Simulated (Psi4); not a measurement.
**Single-point calculation of NaF (part 2 of 2)**

NaF; CCSD(T)/CBS, RHF (Psi4 1.11). The geometry comes from this level: PBE0-D4/def2-TZVP.

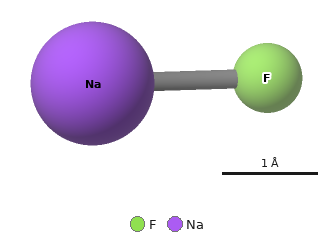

The structure (ball-and-stick view, seen at a tilt). Sticks mark near contacts.

**Output, continued**
```
            **************************
            *                        *
            *        CCTRIPLES       *
            *                        *
            **************************

    Wave function   =    CCSD_T
    Reference wfn   =      RHF

    Nuclear Rep. energy (wfn)                =   27.254943605581587
    SCF energy          (wfn)                = -261.338064258875590
    Reference energy    (file100)            = -261.338101968483272
    CCSD energy         (file100)            =   -0.209403403370075
    Total CCSD energy   (file100)            = -261.547505371853333

    Number of ijk index combinations:               20
    Approx. words needed per explicit thread:           10976
    Number of threads for explicit ijk threading:    1

    MKL num_threads set to 1 for explicit threading.

    (T) energy                                =   -0.003364886591317
      * CCSD(T) total energy                  = -261.550870258444661

    Psi4 run time: 0:00:05.17

    -----------------------------------------------------------------------
                               Psi4 1.11 release

    h
    h
    h

    -----------------------------------------------------------------------

    Memory:     1.5 GiB
    Threads:    1
                ecpint, einsums, f̶o̶r̶t̶e̶, gauxc, gcp, g̶d̶m̶a̶, geometric, g̶p̶u̶_̶d̶f̶c̶c̶,
                i̶n̶t̶e̶g̶r̶a̶t̶o̶r̶x̶x̶, i̶p̶i̶, libefp, m̶d̶i̶, m̶p̶2̶d̶, m̶r̶c̶c̶, ooo,
                o̶p̶e̶n̶f̶e̶r̶m̶i̶o̶n̶p̶s̶i̶4̶, pcmsolver, p̶s̶i̶4̶f̶o̶c̶k̶c̶i̶, p̶s̶i̶x̶a̶s̶,
                p̶y̶e̶i̶n̶s̶u̶m̶s̶, r̶e̶s̶p̶, s̶i̶m̶i̶n̶t̶, s̶n̶s̶m̶p̶2̶,
                v̶2̶r̶d̶m̶_̶c̶a̶s̶s̶c̶f̶

   => Loading Basis Set <=

    Name: JUN-CC-PVTZ
    Role: ORBITAL
    Keyword: BASIS

         ---------------------------------------------------------
                                   SCF
                              RHF Reference
                        1 Threads,   1525 MiB Core
         ---------------------------------------------------------

  ==> Geometry <==

    Molecular point group: c2v
    Full point group: C_inf_v

    Geometry (in Bohr), charge = 0, multiplicity = 1:

       Center              X                  Y                   Z               Mass
    ------------   -----------------  -----------------  -----------------  -----------------
         F            0.000000000000     0.000000000000    -1.988829474165    18.998403162730
         NA           0.000000000000    -0.000000000000     1.643539076388    22.989769282000

  Running in c2v symmetry.

  Rotational constants: A = ************  B =      0.43862  C =      0.43862 [cm^-1]
  Rotational constants: A = ************  B =  13149.53453  C =  13149.53453 [MHz]
  Nuclear repulsion =   27.254943605581587

  Charge       = 0
  Multiplicity = 1
  Electrons    = 20
  Nalpha       = 10
  Nbeta        = 10

  ==> Algorithm <==

  SCF Algorithm Type is DF.
  DIIS enabled.
  MOM disabled.
  Fractional occupation disabled.
  Guess Type is SAD.
  Energy threshold   = 1.00e-08
  Density threshold  = 1.00e-07
  Integral threshold = 1.00e-12

  ==> Primary Basis <==

  Basis Set: JUN-CC-PVTZ
    Blend: JUN-CC-PVTZ
    Number of shells: 28
    Number of basis functions: 82
    Number of Cartesian functions: 94
    Spherical Harmonics?: true
    Max angular momentum: 3

   => Loading Basis Set <=

    Name: (JUN-CC-PVTZ AUX)
    Role: JKFIT
    Keyword: DF_BASIS_SCF

  ==> Integral Setup <==

  DFHelper Memory: AOs need 0.012 GiB; user supplied 1.118 GiB.
  SCF_SUBTYPE=INCORE selected. In-core MEM_DF algorithm will be used.
  Using in-core AOs.

  ==> MemDFJK: Density-Fitted J/K Matrices <==

    J tasked:                   Yes
    K tasked:                   Yes
    wK tasked:                   No
    Memory [MiB]:              1144
    Algorithm:                 Core
    Schwarz Cutoff:           1E-12
    Mask sparsity (%):       0.0000
    Fitting Condition:        1E-10

   => Auxiliary Basis Set <=

  Basis Set: (JUN-CC-PVTZ AUX)
    Blend: DEF2-UNIVERSAL-JKFIT + JUN-CC-PVTZ-JKFIT
    Number of shells: 63
    Number of basis functions: 207
    Number of Cartesian functions: 253
    Spherical Harmonics?: true
    Max angular momentum: 4

  Minimum eigenvalue in the overlap matrix is 1.0386940838E-04.
  Reciprocal condition number of the overlap matrix is 2.2608837224E-05.
    Using symmetric orthogonalization.

  ==> Pre-Iterations <==

  SCF Guess: Superposition of Atomic Densities via on-the-fly atomic UHF (no occupation information).

   -------------------------
    Irrep   Nso     Nmo
   -------------------------
     A1        36      36
     A2         8       8
     B1        19      19
     B2        19      19
   -------------------------
    Total      82      82
   -------------------------

  ==> Iterations <==

                           Total Energy        Delta E     RMS |[F,P]|

   @DF-RHF iter SAD:  -260.62831067728092   -2.60628e+02   0.00000e+00
   @DF-RHF iter   1:  -261.26386395216053   -6.35553e-01   1.19731e-02 ADIIS/DIIS
   @DF-RHF iter   2:  -261.31080959946564   -4.69456e-02   1.04518e-02 ADIIS/DIIS
   @DF-RHF iter   3:  -261.37005982748576   -5.92502e-02   2.24405e-04 ADIIS/DIIS
   @DF-RHF iter   4:  -261.37012184264859   -6.20152e-05   7.27055e-05 DIIS
   @DF-RHF iter   5:  -261.37012664333002   -4.80068e-06   1.01079e-05 DIIS
   @DF-RHF iter   6:  -261.37012691402884   -2.70699e-07   2.04531e-06 DIIS
   @DF-RHF iter   7:  -261.37012692909434   -1.50655e-08   4.27846e-07 DIIS
   @DF-RHF iter   8:  -261.37012692964288   -5.48539e-10   5.08379e-08 DIIS
  Energy and wave function converged.

  ==> Post-Iterations <==

    Orbital Energies [Eh]
    ---------------------

    Doubly Occupied:

       1A1   -40.462199     2A1   -26.068265     3A1    -2.787112
       4A1    -1.512834     1B2    -1.510629     1B1    -1.510629
       5A1    -1.322856     6A1    -0.440106     2B1    -0.427546
       2B2    -0.427546

    Virtual:

       7A1    -0.015787     3B2     0.012933     3B1     0.012933
       8A1     0.017505     9A1     0.026438     4B2     0.042528
       4B1     0.042528    10A1     0.054661     1A2     0.065786
      11A1     0.065786     5B2     0.081364     5B1     0.081364
      12A1     0.090443     6B2     0.122677     6B1     0.122677
      13A1     0.134630    14A1     0.173197     2A2     0.218281
      15A1     0.218281     7B2     0.240779     7B1     0.240779
      16A1     0.242994    17A1     0.329523     8B2     0.345144
       8B1     0.345144     9B1     0.356195     9B2     0.356195
      18A1     0.414048    10B1     0.515064    10B2     0.515064
      19A1     0.521878     3A2     0.521878    20A1     0.569353
      11B2     0.580408    11B1     0.580408     4A2     0.590161
      21A1     0.590161    22A1     0.645505    12B1     0.662082
      12B2     0.662082    23A1     0.942364     5A2     1.126019
      24A1     1.126019    25A1     1.143583    13B1     1.244957
      13B2     1.244957    14B1     1.544898    14B2     1.544898
      26A1     1.675127    27A1     1.990659    28A1     2.360936
       6A2     3.111794    29A1     3.111794    30A1     3.203428
      15B1     3.244275    15B2     3.244275    16B2     5.580682
      16B1     5.580682    31A1     5.773100    32A1     7.601355
      17B2     7.605514    17B1     7.605514    33A1     7.606463
       7A2     7.606463    18B1     7.608363    18B2     7.608363
      34A1     9.563062     8A2     9.563062    35A1     9.615487
      19B1     9.660780    19B2     9.660780    36A1    11.932623

    Final Occupation by Irrep:
             A1    A2    B1    B2
    DOCC [     6,    0,    2,    2 ]
    NA   [     6,    0,    2,    2 ]
    NB   [     6,    0,    2,    2 ]

  @DF-RHF Final Energy:  -261.37012692964288

   => Energetics <=

    Nuclear Repulsion Energy =             27.2549436055815875
    One-Electron Energy =                -424.3107037203611753
    Two-Electron Energy =                 135.6856331851366804
    Total Energy =                       -261.3701269296428791

Computation Completed

Properties will be evaluated at   0.000000,   0.000000,   0.000000 [a0]

Properties computed using the SCF density matrix

 Multipole Moments:

 ------------------------------------------------------------------------------------
     Multipole            Electronic (a.u.)      Nuclear  (a.u.)        Total (a.u.)
 ------------------------------------------------------------------------------------

 L = 1.  Multiply by 2.5417464519 to convert [e a0] to [Debye]
 Dipole X            :          0.0000000           -0.0000000           -0.0000000
 Dipole Y            :          0.0000000            0.0000000            0.0000000
 Dipole Z            :          3.1375374            0.1794646            3.3170020
 Magnitude           :                                                    3.3170020

 ------------------------------------------------------------------------------------

	total time  =          1 seconds =       0.02 minutes

  //>>>>>>>>>>>>>>>>>>>>>>>>>>>>>>>>>>>//
  //               DFMP2               //
  //<<<<<<<<<<<<<<<<<<<<<<<<<<<<<<<<<<<//

   => Loading Basis Set <=

    Name: (JUN-CC-PVTZ AUX)
    Role: RIFIT
    Keyword: DF_BASIS_MP2

	 --------------------------------------------------------
	                          DF-MP2
	      2nd-Order Density-Fitted Moller-Plesset Theory
	              RMP2 Wavefunction,   1 Threads

	 --------------------------------------------------------

   => Auxiliary Basis Set <=

  Basis Set: (JUN-CC-PVTZ AUX)
    Blend: DEF2-QZVPP-RI + JUN-CC-PVTZ-RI
    Number of shells: 69
    Number of basis functions: 263
    Number of Cartesian functions: 335
    Spherical Harmonics?: true
    Max angular momentum: 4

	 --------------------------------------------------------
	                 NBF =    82, NAUX =   263
	 --------------------------------------------------------
	   CLASS    FOCC     OCC    AOCC    AVIR     VIR    FVIR
	   PAIRS       6      10       4      72      72       0
	 --------------------------------------------------------

	-----------------------------------------------------------
	 ==================> DF-MP2 Energies <====================
	-----------------------------------------------------------
	 Reference Energy          =    -261.3701269296428791 [Eh]
	 Singles Energy            =      -0.0000000000000000 [Eh]
	 Same-Spin Energy          =      -0.0750412341853376 [Eh]
	 Opposite-Spin Energy      =      -0.2068192591044097 [Eh]
	 Correlation Energy        =      -0.2818604932897473 [Eh]
	 Total Energy              =    -261.6519874229326206 [Eh]
	-----------------------------------------------------------
	 ================> DF-SCS-MP2 Energies <==================
	-----------------------------------------------------------
	 SCS Same-Spin Scale       =       0.3333333333333333 [-]
	 SCS Opposite-Spin Scale   =       1.2000000000000000 [-]
	 SCS Same-Spin Energy      =      -0.0250137447284459 [Eh]
	 SCS Opposite-Spin Energy  =      -0.2481831109252916 [Eh]
	 SCS Correlation Energy    =      -0.2731968556537375 [Eh]
	 SCS Total Energy          =    -261.6433237852966158 [Eh]
	-----------------------------------------------------------

	total time  =          0 seconds =       0.00 minutes

    Psi4 run time: 0:00:01.55

  //>>>>>>>>>>>>>>>>>>>>>>>>>>>>>>>>>>>//
  //            CBS Results            //
  //<<<<<<<<<<<<<<<<<<<<<<<<<<<<<<<<<<<//

   ==> Components <==

  ---------------------------------------------------------------------------------------------------------
                          Method / Basis                      Rqd      Energy [Eh]   Variable
  ---------------------------------------------------------------------------------------------------------
                              hf / jun-cc-pvtz                 *     -261.37012693   HF TOTAL ENERGY
                             mp2 / jun-cc-pvtz                 *     -261.65198742   MP2 TOTAL ENERGY
                              hf / jun-cc-pvdz                 *     -261.33806426   HF TOTAL ENERGY
                             mp2 / jun-cc-pvdz                 *     -261.54853733   MP2 TOTAL ENERGY
                            ccsd / jun-cc-pvdz                       -261.54750537   CCSD TOTAL ENERGY
                         ccsd(t) / jun-cc-pvdz                 *     -261.55087026   CCSD(T) TOTAL ENERGY
  ---------------------------------------------------------------------------------------------------------

   ==> Stages <==

  ---------------------------------------------------------------------------------------------------------
      Stage               Method / Basis                       Wt      Energy [Eh]   Scheme
  ---------------------------------------------------------------------------------------------------------
        scf                   hf / jun-cc-pvtz                  1    -261.37012693   xtpl_highest_1
       corl                  mp2 / jun-cc-pv[dt]z               1    -261.69554536   corl_xtpl_helgaker_2
       corl                   hf / jun-cc-pv[dt]z              -1    -261.38362700   corl_xtpl_helgaker_2
     delta1              ccsd(t) / jun-cc-pvdz                  1    -261.55087026   xtpl_highest_1
     delta1                  mp2 / jun-cc-pvdz                 -1    -261.54853733   xtpl_highest_1
  ---------------------------------------------------------------------------------------------------------

   ==> CBS <==

  ---------------------------------------------------------------------------------------------------------
      Stage               Method / Basis                               Energy [Eh]   Scheme
  ---------------------------------------------------------------------------------------------------------
        scf                   hf / jun-cc-pvtz                       -261.37012693   xtpl_highest_1
       corl                  mp2 / jun-cc-pv[dt]z                      -0.31191835   corl_xtpl_helgaker_2
     delta1        ccsd(t) - mp2 / jun-cc-pvdz                         -0.00233292   xtpl_highest_1
      total                  CBS                                     -261.68437821
  ---------------------------------------------------------------------------------------------------------
```

**Standard output**
```
E = -261.684378208
CBS CORRELATION ENERGY                             -0.3142512782
CBS DELTA1 TOTAL ENERGY                            -0.0023329246
CBS NUMBER                                          2.0000000000
CBS REFERENCE ENERGY                             -261.3701269296
CBS TOTAL ENERGY                                 -261.6843782079
CURRENT CORRELATION ENERGY                         -0.3142512782
CURRENT ENERGY                                   -261.6843782079
CURRENT REFERENCE ENERGY                         -261.3701269296
NUCLEAR REPULSION ENERGY                           27.2549436056
```

The run was set up as follows.

**The input (run.py)**
```python
import psi4

psi4.set_memory(1600000000)
psi4.set_num_threads(1)
psi4.core.set_output_file('output.dat', False)

with open('fna.xyz') as f:
    atoms = ''.join(f.readlines()[2:])
molecule = psi4.geometry('0 1\n' + atoms + '')

options = {'scf_type': 'df', 'freeze_core': True, 'cachelevel': 1, 'd_convergence': 1e-07, 'maxiter': 80}
psi4.set_options(options)

e_tot, wfn = psi4.energy("mp2/jun-cc-pv[dt]z + d:ccsd(t)/jun-cc-pvdz", return_wfn=True)
print('E =', round(e_tot, 9))
for k, v in sorted(psi4.core.scalar_variables().items()):
    print(f'{k:45s} {v:18.10f}')
```

**File fna.xyz**
```
2
FNa
F     -0.804100     0.240100    -0.422400
Na     0.833600    -0.300300     0.426500
```

Launch command:
```bash
python run.py
```

**Key numbers**

- outcome: converged
- total energy: −261.684378 hartree
- correlation energy: −0.314251 hartree
- hardware: 1 thread of Intel Xeon (Granite Rapids), 12 GiB of memory available, shared host
- wall time: 9.9 s (CPU time 6.5 s; the host was busy)
- peak memory: 0.49 GiB

**Notes**

Settings noted for this run: cachelevel set to 1; d_convergence set to 1e-07.
